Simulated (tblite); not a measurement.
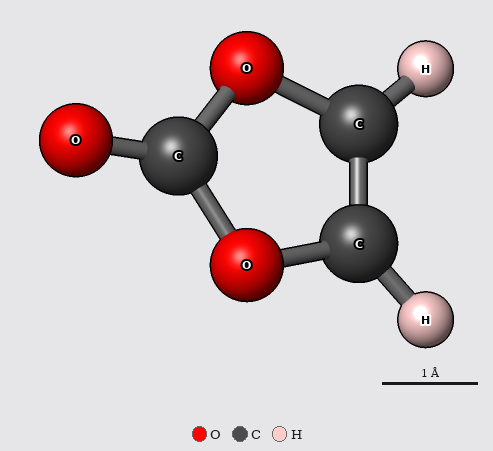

*The structure as given in the input (ball-and-stick view, seen at a tilt).*

C$_{3}$H$_{2}$O$_{3}$: molecular dynamics

C$_{3}$H$_{2}$O$_{3}$, computed with GFN2-xTB Langevin dynamics, gas phase (tblite 0.8.0).

## Input file
```
{"job": {"dt": 1.5, "steps": 8000, "equilibration": 400, "friction": 0.005, "h_mass": 4.0, "temperature": 400, "xc": "GFN2-xTB", "basis": "xTB", "kind": "md"}, "charge": 0, "multiplicity": 1}
O      2.477081    -0.031521     0.003194
C      1.291539    -0.014112    -0.004021
O      0.483563    -1.100360    -0.088110
C     -0.804363    -0.649041    -0.065396
C     -0.785513     0.681937     0.030346
O      0.514669     1.095409     0.069798
H     -1.590111    -1.371529    -0.123235
H     -1.550636     1.426866     0.079163
```

The first line tells a small driver script what to run in tblite; the rest is the geometry in Å.

Machine: 1 CPU thread, shared host.

Launched with:
```bash
OMP_NUM_THREADS=1 python <driver script> task.json out
```

## Log
```
t/fs     T/K   E - E0/eV
     0.0    281.5     0.0000
   525.0    400.0     0.1808
  1050.0    312.2     0.3304
  1575.0    339.1     0.3932
  2100.0    403.0     0.2169
  2625.0    386.7     0.5326
  3150.0    378.5     0.1979
  3675.0    567.5     0.2824
  4200.0    483.5     0.5941
  4725.0    532.0     0.3606
  5250.0    306.2     0.3612
  5775.0    320.0     0.5063
  6300.0    517.4     0.1801
  6825.0    419.5     0.3726
  7350.0    292.7     0.1647
  7875.0    448.9     0.2358
  8400.0    405.3     0.4944
  8925.0    510.9     0.2640
  9450.0    468.8     0.3930
  9975.0    425.9     0.2758
 10500.0    237.0     0.1774
 11025.0    316.6     0.3099
 11550.0    371.7     0.2301
 12075.0    313.7     0.5371
 12600.0    332.1     0.3044
```

## Trajectory as extended XYZ (Å, eV, eV/Å), 25 frames, from step=0 to step=8400
```
8
Properties=species:S:1:pos:R:3:forces:R:3 step=0 time_fs=0.0 energy=-534.60266 temperature=281.5
O     2.4771   -0.0315    0.0032   -0.0030   0.0010   0.0010
C     1.2915   -0.0141   -0.0040    0.0020   0.0010  -0.0030
O     0.4836   -1.1004   -0.0881    0.0000   0.0000  -0.0010
C    -0.8044   -0.6490   -0.0654    0.0000  -0.0010   0.0010
C    -0.7855    0.6819    0.0303    0.0000   0.0000   0.0020
O     0.5147    1.0954    0.0698    0.0000  -0.0010   0.0010
H    -1.5901   -1.3715   -0.1232    0.0000   0.0010   0.0000
H    -1.5506    1.4269    0.0792    0.0000   0.0000  -0.0020
8
Properties=species:S:1:pos:R:3:forces:R:3 step=350 time_fs=525.0 energy=-534.42186 temperature=400.0
O     1.1700    1.1003    1.9453    0.5040   0.6280   0.8870
C     0.8419    0.9095    0.8385   -1.4280  -0.7890  -1.3270
O     1.5368    0.2529   -0.1222   -0.8290  -0.0190   0.2000
C     0.6438   -0.0265   -1.1449    1.1080   0.4330   0.3750
C    -0.5150    0.5421   -0.8838   -1.3920   0.9810   0.0890
O    -0.4550    1.1496    0.3361    1.1880  -0.1770   0.3600
H     1.0752   -0.5372   -1.9465    0.1630  -0.5460  -0.8550
H    -1.4470    0.7372   -1.4248    0.6870  -0.5110   0.2710
8
Properties=species:S:1:pos:R:3:forces:R:3 step=700 time_fs=1050.0 energy=-534.27226 temperature=312.2
O     0.3310    3.4589    1.2307    0.0170   0.2820   0.1590
C     0.3009    2.8654    0.2048   -0.7200   0.7420   0.5760
O     1.1373    2.9930   -0.8183   -0.0310  -1.2990  -0.3460
C     0.8053    1.9166   -1.6320    2.7200   0.7890  -2.2890
C    -0.2662    1.3069   -1.1887   -1.2780  -2.2700  -1.4750
O    -0.6558    1.9496   -0.1048   -0.8950   0.0470   2.0330
H     1.5112    1.7754   -2.4721   -0.8500   0.0050   0.7030
H    -0.8551    0.3935   -1.5519    1.0380   1.7040   0.6400
8
Properties=species:S:1:pos:R:3:forces:R:3 step=1050 time_fs=1575.0 energy=-534.20951 temperature=339.1
O    -1.8895    2.5991   -0.0194    3.0880  -0.2780  -0.9780
C    -0.7058    2.4993   -0.3078   -1.4900   0.1340   0.9520
O     0.3232    2.5148    0.6447    0.1550  -0.3880  -1.9380
C     1.5133    2.3650   -0.0667   -2.5590   0.2620  -2.6690
C     1.2103    2.3338   -1.4050   -0.1860  -0.4580   0.3520
O    -0.1489    2.3540   -1.5651   -0.6090   0.5910   1.7820
H     2.4366    2.2174    0.3556    1.3250   0.0530   1.1310
H     1.6519    2.2347   -2.4153    0.2760   0.0830   1.3690
8
Properties=species:S:1:pos:R:3:forces:R:3 step=1400 time_fs=2100.0 energy=-534.38578 temperature=403.0
O    -0.7103    2.8598   -1.0120   -0.8880  -0.0680  -0.3640
C     0.0555    2.3395   -0.2943    2.7130  -0.2450   0.5900
O     0.1627    2.4902    1.0579   -0.1180   0.0970  -0.1500
C     1.3509    1.9636    1.4993   -0.1640  -0.8050  -2.0920
C     1.9790    1.3966    0.4488   -0.7140   0.2960  -1.0850
O     1.2095    1.6459   -0.7165   -0.3440   0.0650   1.8970
H     1.5668    1.9814    2.5198    0.1400   0.1010   0.9330
H     2.8862    0.8108    0.2794   -0.6260   0.5600   0.2720
8
Properties=species:S:1:pos:R:3:forces:R:3 step=1750 time_fs=2625.0 energy=-534.07006 temperature=386.7
O    -0.4726    2.2388    0.6550   -3.4940  -0.4620  -0.5840
C     0.6435    2.5093    0.6601    4.1900   0.0320   1.8960
O     1.3319    2.8837    1.7984    1.5440   0.2600  -0.2990
C     2.7265    2.9711    1.4883   -1.3590  -0.5160  -1.2460
C     2.7778    2.6772    0.1239    2.3520   0.5540   3.3870
O     1.5795    2.3057   -0.2867   -1.0790   0.2420  -1.8920
H     3.4219    3.1321    2.3592   -1.0590   0.0040  -1.5840
H     3.6861    2.6559   -0.5024   -1.0950  -0.1150   0.3200
8
Properties=species:S:1:pos:R:3:forces:R:3 step=2100 time_fs=3150.0 energy=-534.40480 temperature=378.5
O     0.2095    4.4159    1.0500    0.9110  -0.6150  -0.4040
C     1.1517    3.8655    0.5628   -0.3180   0.4880  -0.8830
O     2.4475    4.0488    0.8420    0.8410  -0.1690   0.1690
C     3.2118    3.1855    0.0496   -1.3590  -0.1170   0.6930
C     2.3385    2.4974   -0.6953    0.8870   0.0870  -0.1150
O     1.1094    2.9853   -0.5160   -1.2390  -0.1380   0.7270
H     4.2229    2.9759    0.2677    0.4930   0.3710   0.1500
H     2.5217    1.6547   -1.3263   -0.2170   0.0940  -0.3370
8
Properties=species:S:1:pos:R:3:forces:R:3 step=2450 time_fs=3675.0 energy=-534.32027 temperature=567.5
O    -0.6675    4.1670   -0.5917    0.7620  -0.2100  -0.3400
C     0.3388    3.9443   -1.1962   -0.4770   1.1010   0.0320
O     1.5932    3.9316   -0.7207    0.6870  -0.8760   0.5190
C     2.4103    3.4443   -1.7129   -0.2780   0.6850  -0.3440
C     1.7314    3.3564   -2.8680   -0.8430   0.4220   0.5700
O     0.4429    3.7881   -2.5170   -0.4430  -1.2320  -1.7470
H     3.4291    3.4203   -1.4546    0.7160  -0.3640   0.0920
H     1.8971    3.0052   -3.9035   -0.1230   0.4740   1.2180
8
Properties=species:S:1:pos:R:3:forces:R:3 step=2800 time_fs=4200.0 energy=-534.00854 temperature=483.5
O    -0.7167    4.5203   -3.4504   -3.3120   0.5820   0.8840
C     0.3856    4.1940   -3.5034    3.2350  -0.6590  -0.2710
O     1.2762    3.9726   -2.5046    1.0420   0.6340   0.5670
C     2.5940    3.9095   -3.0505   -4.0690  -0.1680  -2.9650
C     2.3294    3.9097   -4.3906   -0.0540   0.2190   3.2240
O     1.0435    4.0622   -4.6895   -0.1110  -0.1020   0.0120
H     3.5157    3.8776   -2.6006    0.9550  -0.1600   1.3440
H     2.9581    3.7394   -5.1406    2.3140  -0.3440  -2.7950
8
Properties=species:S:1:pos:R:3:forces:R:3 step=3150 time_fs=4725.0 energy=-534.24203 temperature=532.0
O    -0.3995    3.5071   -5.1926   -1.0770  -0.5660  -0.3100
C     0.5737    3.9409   -4.7231    3.0400   0.1800   1.3310
O     1.4665    3.2932   -3.8234   -1.1700   0.0790  -0.2200
C     2.4918    4.1697   -3.4765   -1.2420  -2.0870  -0.4930
C     2.2941    5.2123   -4.2267    0.8880   4.3440  -1.2310
O     1.1668    5.1389   -4.9662   -0.8870  -0.5650  -0.1300
H     3.2177    3.7295   -2.8556    0.4780   0.1230   0.4370
H     2.7253    6.2396   -4.3959   -0.0300  -1.5080   0.6150
8
Properties=species:S:1:pos:R:3:forces:R:3 step=3500 time_fs=5250.0 energy=-534.24145 temperature=306.2
O    -0.1078    3.7644   -4.9817   -0.4930  -0.2980  -0.5140
C     0.4980    4.6521   -4.5115    0.7820   1.7200   1.3870
O     1.6698    4.5915   -3.8526    0.7830  -0.7660   0.1140
C     1.9832    5.8302   -3.4168    3.6680   0.3280   1.6640
C     1.0677    6.7128   -3.7682    0.5480  -1.2310   0.2040
O     0.1612    5.9817   -4.3898   -3.6290  -0.5370  -2.3440
H     2.9889    5.9787   -2.9122   -1.5760  -0.4180  -0.7070
H     0.8832    7.7255   -3.6506   -0.0820   1.2020   0.1960
8
Properties=species:S:1:pos:R:3:forces:R:3 step=3850 time_fs=5775.0 energy=-534.09640 temperature=320.0
O     0.1309    4.0009   -3.0133    0.5500   1.4030  -1.1820
C     0.2976    5.0661   -3.5439    0.1670   0.8580   1.5890
O     1.4691    5.7643   -3.7793   -1.4740   0.4300  -0.5990
C     1.0717    7.0181   -4.3002   -1.2790  -1.8740   0.3740
C    -0.2887    7.0417   -4.3706    3.1770   2.3410  -0.2140
O    -0.7256    5.9844   -3.7708   -1.9530  -3.1910   0.1920
H     1.7700    7.7387   -4.5388    1.2260   0.6920  -0.4600
H    -0.8281    7.9062   -4.7364   -0.4140  -0.6580   0.3010
8
Properties=species:S:1:pos:R:3:forces:R:3 step=4200 time_fs=6300.0 energy=-534.42260 temperature=517.4
O    -1.2585    4.0273   -2.9778   -0.4690  -1.3260   1.3660
C    -0.6766    4.8041   -3.6233    0.7400   1.0620  -1.4470
O     0.6684    4.9250   -3.8268   -0.2630  -0.5540   1.3370
C     0.8787    5.9577   -4.6684   -1.1620  -0.2220  -0.9060
C    -0.3291    6.3637   -5.0982    0.3030   1.5990  -1.3180
O    -1.2872    5.7270   -4.4089   -0.3670  -0.2250   0.0040
H     1.8705    6.1029   -4.9803    0.6340   0.3520  -0.2000
H    -0.6770    7.0721   -5.8911    0.5830  -0.6860   1.1650
8
Properties=species:S:1:pos:R:3:forces:R:3 step=4550 time_fs=6825.0 energy=-534.23010 temperature=419.5
O    -1.6739    4.1015   -3.8651    1.8200   1.8470   0.5850
C    -0.7366    4.8168   -3.5688   -0.7600  -0.9550  -0.6500
O     0.3128    4.4637   -2.8146    0.5790  -0.7880   0.8230
C     1.1908    5.5098   -2.7683    2.0980  -0.5900   1.7350
C     0.6772    6.4998   -3.4680    1.7180   1.2900   0.0290
O    -0.4607    6.0950   -3.9814   -2.7220   0.2060  -1.4900
H     2.1671    5.5454   -2.1804   -1.7920  -0.6670  -0.8480
H     1.1989    7.4408   -3.6598   -0.9410  -0.3430  -0.1840
8
Properties=species:S:1:pos:R:3:forces:R:3 step=4900 time_fs=7350.0 energy=-534.43801 temperature=292.7
O    -0.9462    4.9151   -3.5481   -1.4790  -0.9030  -0.0660
C    -0.0328    5.5843   -3.2807    2.2090   1.6750   0.3330
O     1.2746    5.2236   -3.3243    0.4420  -0.9780  -0.3330
C     2.0531    6.3242   -3.1618    1.3160  -1.0530   0.2350
C     1.2941    7.3663   -2.9301   -1.3870   0.9830   0.2900
O    -0.0075    6.9025   -2.9486   -0.9000   0.9040  -0.2150
H     3.1137    6.1697   -3.0939   -0.0870   0.0150  -0.2750
H     1.4523    8.4329   -2.7966   -0.1150  -0.6430   0.0300
8
Properties=species:S:1:pos:R:3:forces:R:3 step=5250 time_fs=7875.0 energy=-534.36687 temperature=448.9
O    -3.1734    5.6361   -4.2647    0.6760  -0.1000   0.1830
C    -2.0240    5.8593   -4.0694    0.9110  -0.0010   0.1200
O    -0.9829    5.7941   -4.9842   -1.2420   0.3400   1.0080
C     0.0862    6.3546   -4.3584    0.1280   0.0720  -0.3420
C    -0.2018    6.6896   -3.0979   -0.0670  -1.0600  -2.0770
O    -1.4504    6.2831   -2.8778   -2.3410  -0.1100   0.0710
H     0.8898    6.4996   -5.0104    1.0440   0.1630  -0.3320
H     0.3480    7.1364   -2.3579    0.8890   0.6960   1.3700
8
Properties=species:S:1:pos:R:3:forces:R:3 step=5600 time_fs=8400.0 energy=-534.10823 temperature=405.3
O    -2.8881    6.3114   -5.0471    0.2520   0.2560  -0.7530
C    -2.0657    6.2673   -4.2128    0.9600  -1.6660   3.0490
O    -1.3471    5.1070   -3.7824   -1.1460  -0.9790  -1.8390
C    -0.8224    5.2981   -2.5562    0.2160  -0.7970  -1.3680
C    -1.0526    6.5348   -2.2651    0.3810   3.0770   1.9810
O    -1.8023    7.1288   -3.1957   -0.8770   1.3990  -1.4290
H    -0.2585    4.6005   -2.0320    0.5260  -1.1280   0.1910
H    -0.6657    7.1893   -1.5027   -0.3120  -0.1620   0.1670
8
Properties=species:S:1:pos:R:3:forces:R:3 step=5950 time_fs=8925.0 energy=-534.33865 temperature=510.9
O    -2.2708    6.3488   -4.0752   -0.7960   1.7960  -1.2720
C    -1.7460    5.4171   -3.6321    1.4550  -2.8420   1.3830
O    -0.7690    4.5894   -4.1763   -0.5230   1.3050  -0.2260
C    -0.4786    3.6764   -3.2438    2.4480  -2.1050  -0.3040
C    -1.2177    3.8205   -2.1435    0.4060   0.2500  -1.4250
O    -1.9920    4.8914   -2.4065   -1.5730   1.1120   0.7540
H     0.4136    3.0253   -3.4852   -1.4590   0.7250   0.3580
H    -1.4026    3.2358   -1.2948    0.0420  -0.2410   0.7340
8
Properties=species:S:1:pos:R:3:forces:R:3 step=6300 time_fs=9450.0 energy=-534.20971 temperature=468.8
O    -1.5679    7.6269   -3.9056    1.7500   4.5900  -0.2830
C    -1.7708    6.5108   -3.8021   -2.9010  -3.1810   0.4180
O    -1.0225    5.4604   -4.0397   -0.1990  -0.9970  -0.7470
C    -1.8662    4.3384   -4.0424    2.0250  -0.6200   0.7080
C    -3.0392    4.7029   -3.5528   -1.0360   0.9360  -0.0550
O    -3.0851    6.0931   -3.4769    0.9170  -1.8190   0.1760
H    -1.3112    3.3967   -4.2012   -0.8180   0.7950   0.1020
H    -3.9190    4.1409   -3.2654    0.2630   0.2960  -0.3190
8
Properties=species:S:1:pos:R:3:forces:R:3 step=6650 time_fs=9975.0 energy=-534.32690 temperature=425.9
O    -1.2593    6.3885   -4.5333   -0.7570  -0.4370   0.7670
C    -1.3655    5.4833   -3.7655    0.5030   0.1710   0.8210
O    -0.7518    4.2875   -3.9331   -0.1230   0.6420  -0.3490
C    -0.8468    3.5601   -2.7898   -0.9230   0.4010  -0.0890
C    -1.6453    4.2371   -1.9497    0.4900   0.6640   0.3450
O    -1.9521    5.4679   -2.4658    0.8330  -0.3360  -2.1980
H    -0.4310    2.5950   -2.9190    0.0930  -0.4470   0.5310
H    -1.8902    4.2220   -0.9125   -0.1160  -0.6570   0.1730
8
Properties=species:S:1:pos:R:3:forces:R:3 step=7000 time_fs=10500.0 energy=-534.42531 temperature=237.0
O    -0.8530    4.3499   -4.6804    0.0190  -0.4300   1.1870
C    -1.0222    3.8834   -3.5879   -0.5050   0.0320  -0.9770
O    -0.1491    3.2066   -2.8338    1.3790   0.1640  -0.2430
C    -0.7142    2.8747   -1.6467   -0.1590  -0.8480  -0.2340
C    -2.0083    3.2328   -1.6815    1.1320   0.4770  -1.4230
O    -2.1878    3.8733   -2.9181   -0.8820   0.0890   1.1350
H    -0.0647    2.2063   -1.0913   -0.5230   0.5070   0.2830
H    -2.8101    3.1916   -1.0020   -0.4610   0.0090   0.2720
8
Properties=species:S:1:pos:R:3:forces:R:3 step=7350 time_fs=11025.0 energy=-534.29273 temperature=316.6
O    -0.2191    4.3345   -4.0737    0.7520   0.0940   0.6920
C     0.1432    4.1193   -2.9484   -1.8190  -0.1110  -1.6810
O     0.9235    3.1225   -2.5753    0.8590  -0.9490   1.2130
C     0.9395    3.0752   -1.1586   -0.9150   1.2580  -1.8690
C     0.1954    4.1220   -0.7961   -1.5280   0.4730   1.6220
O    -0.4091    4.7215   -1.8729    1.3690   0.0860   0.7780
H     1.2990    2.2205   -0.6688    0.6960  -0.3220   0.2410
H    -0.1571    4.5150    0.1849    0.5860  -0.5290  -0.9980
8
Properties=species:S:1:pos:R:3:forces:R:3 step=7700 time_fs=11550.0 energy=-534.37257 temperature=371.7
O     1.9931    3.8327   -3.6487    0.8400  -0.2190  -1.5630
C     1.5482    4.0903   -2.6078   -0.8740   0.1780   3.2980
O     0.3797    3.6563   -2.0843   -0.9350   0.2660  -0.2100
C     0.1269    4.2738   -0.8577    0.9860  -0.2900  -1.2030
C     1.2270    4.9807   -0.5538   -0.1490  -0.2060   0.1190
O     2.1193    4.8187   -1.5813    0.5790   0.6270  -0.2700
H    -0.8726    4.0990   -0.5594   -0.1880   0.0650   0.6490
H     1.5376    5.5631    0.3225   -0.2600  -0.4210  -0.8200
8
Properties=species:S:1:pos:R:3:forces:R:3 step=8050 time_fs=12075.0 energy=-534.06560 temperature=313.7
O     2.9049    3.8915   -3.6740    0.5940  -0.1080  -0.5590
C     2.5421    4.1895   -2.5901   -1.4780  -0.2930  -0.8980
O     1.2315    4.4794   -2.3442   -0.0770   0.9420   2.7320
C     1.1534    4.8036   -0.9027    2.2400  -0.7900  -1.9330
C     2.4285    4.5362   -0.5120   -1.4450   1.5910   1.5880
O     3.2779    4.2255   -1.4748    0.0010  -0.4070  -0.5910
H     0.3609    5.3037   -0.3461    0.2080  -0.7380  -0.9010
H     2.9009    4.7688    0.4144   -0.0430  -0.1960   0.5620
8
Properties=species:S:1:pos:R:3:forces:R:3 step=8400 time_fs=12600.0 energy=-534.29830 temperature=332.1
O     1.3749    3.7154   -3.4412    0.4460   0.1880  -0.5560
C     2.3568    4.2382   -3.0147   -1.1280  -1.9250   1.7280
O     2.7582    5.4557   -3.1580    0.3900   2.1890  -0.6790
C     3.7967    5.7643   -2.2880   -0.6620  -2.6240   0.1220
C     4.0551    4.5889   -1.6485   -0.3500   0.3640   0.6390
O     3.1168    3.6273   -2.0157    1.4240   1.3870  -0.4520
H     4.0701    6.7839   -2.2731    0.4970   0.2200   0.0440
H     4.7519    4.3299   -0.8335   -0.6170   0.2020  -0.8450
```

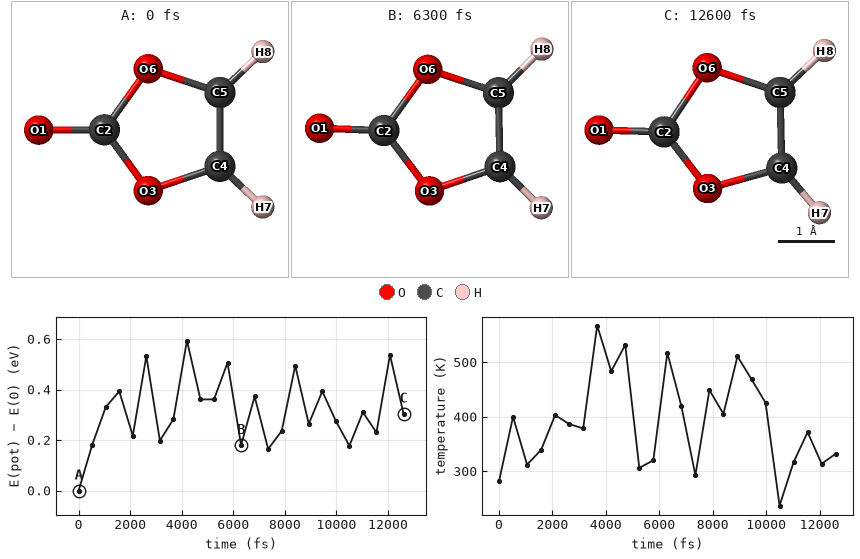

*Frames of the molecular dynamics (ball-and-stick, seen at a tilt) above the curves, on which the letters mark them.*

The trajectory kept here has 25 frames over 12600 fs. The temperature starts at 282 K, ranges from 237 to 568 K and averages 389 K over the second half. The potential energy ends 0.304 eV above its first value. After an unweighted best fit of the last frame on the first, the root-mean-square displacement is 0.08 Å.

## Results in brief

| quantity | value |
| --- | --- |
| outcome | finished |
| mean temperature over the second half | 389 K |
| trajectory | 25 frames kept, 12600 fs |
| wall time | 23 s |
| peak memory | 0.38 GiB |

Hardware used: one thread of Intel Xeon Platinum 8581C. The machine was shared with other jobs.
